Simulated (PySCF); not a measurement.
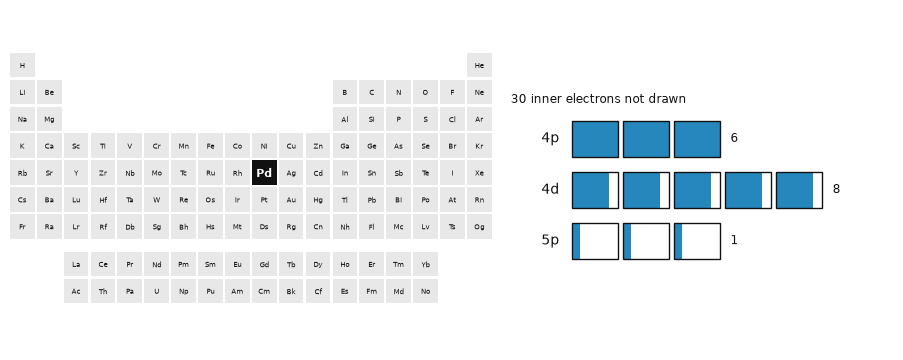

**Figure 1.** Left, the place of palladium in the periodic table; right, the outer shells of the nominal configuration: a box for each of the 2l + 1 orbitals, shaded by the share of the shell that is filled, with the electron count at the right.

# Atomic calculation for Pd⁺

- system: Pd⁺, configuration 1s2 2s2 2p6 3s2 3p6 3d10 4s2 4p6 4d8 5p1, multiplicity 4.
- method: unrestricted PBE, aug-cc-pVDZ-PP with ECP28, scalar-relativistic core potential (PySCF)

### Output (extracts)
```
damping factor = 0
level_shift factor = 0
DIIS = <class 'pyscf.scf.diis.CDIIS'>
diis_start_cycle = 1
diis_space = 10
diis_damp = 0
SCF conv_tol = 1e-09
SCF conv_tol_grad = None
number electrons alpha = 10  beta = 7
XC functionals = PBE
    J. P. Perdew, K. Burke, and M. Ernzerhof.,  Phys. Rev. Lett. 77, 3865 (1996)
    J. P. Perdew, K. Burke, and M. Ernzerhof.,  Phys. Rev. Lett. 78, 1396 (1997)
    J. P. Perdew, K. Burke, and M. Ernzerhof.,  Phys. Rev. Lett. 77, 3865 (1996)
    J. P. Perdew, K. Burke, and M. Ernzerhof.,  Phys. Rev. Lett. 78, 1396 (1997)
cycle= 1 E= -126.831298835168  delta_E= -0.00734  |g|= 0.0571  |ddm|= 0.25
cycle= 2 E= -126.831020110707  delta_E= 0.000279  |g|= 0.0657  |ddm|= 0.105
cycle= 3 E= -126.832247934882  delta_E= -0.00123  |g|= 0.000327  |ddm|= 0.0553
cycle= 4 E= -126.832247997462  delta_E= -6.26e-08  |g|= 0.000135  |ddm|= 0.000825
cycle= 5 E= -126.832248004525  delta_E= -7.06e-09  |g|= 5.41e-06  |ddm|= 0.000131
cycle= 6 E= -126.832248004534  delta_E= -9.45e-12  |g|= 8.05e-07  |ddm|= 6.9e-06
converged SCF energy = -126.832248004534  <S^2> = 3.750362  2S+1 = 4.000181
```

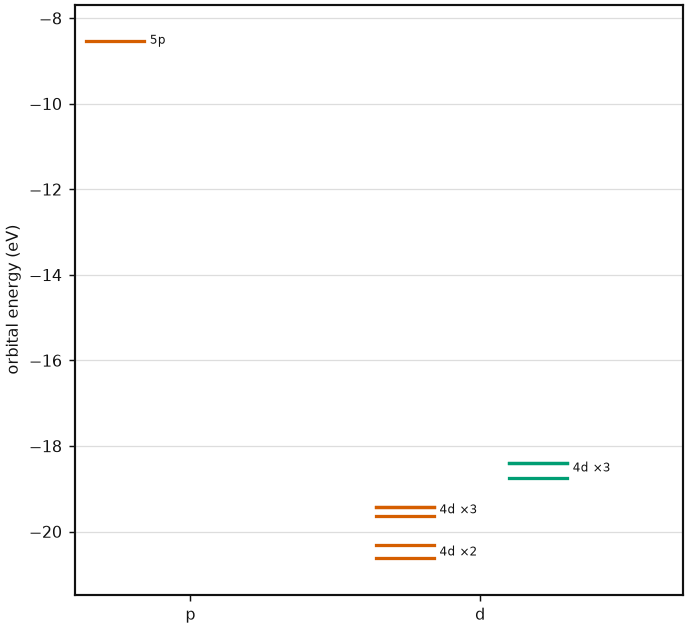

**Figure 2.** Orbital energies of the mean field, from the top down to −20.6 eV, by angular momentum, α spin at the left of each column and β at the right; ×n counts the orbitals under one label. Empty levels that the record names by l alone aren't drawn. The highest filled orbital is 5p α at −8.53 eV, the lowest empty one d β at −17.8 eV.

### Input file
```python
from pyscf import gto, scf, dft, mp, cc
mol = gto.M(atom="Pd 0 0 0", charge=1, spin=3, symmetry="D2h",
            basis="aug-cc-pVDZ-PP",
            ecp="aug-cc-pVDZ-PP")
mf = dft.UKS(mol, xc="PBE")
mf.irrep_nelec = {'Ag': (3, 1), 'B1g': (1, 1), 'B2g': (1, 1), 'B3g': (1, 1), 'B1u': (1, 1), 'B2u': (2, 1), 'B3u': (1, 1)}
mf.kernel()
```

The script is an equivalent of what the driver set up; the driver started from orbitals of its own, so the log can be shorter than this script's would be, and it computed the properties (radii, ⟨L²⟩, response) afterwards. It held the occupations shell by shell, which the script's counts by irreducible representation don't always enforce.

### Summary

- outcome: converged
- total energy (valence electrons, under a core potential): −126.832248 hartree
- ⟨S²⟩: 3.750
- ⟨L²⟩: 14.01
- SCF iterations: 6
- hardware: 1 CPU thread, shared host
- CPU time: 0.87 s (integrals apart)

### Notes

The driver held the occupations shell by shell, and empty s levels lie below the filled 5p. This is not the ground configuration of the species. ⟨L²⟩ departs from that of the intended term, so the determinant mixes terms.
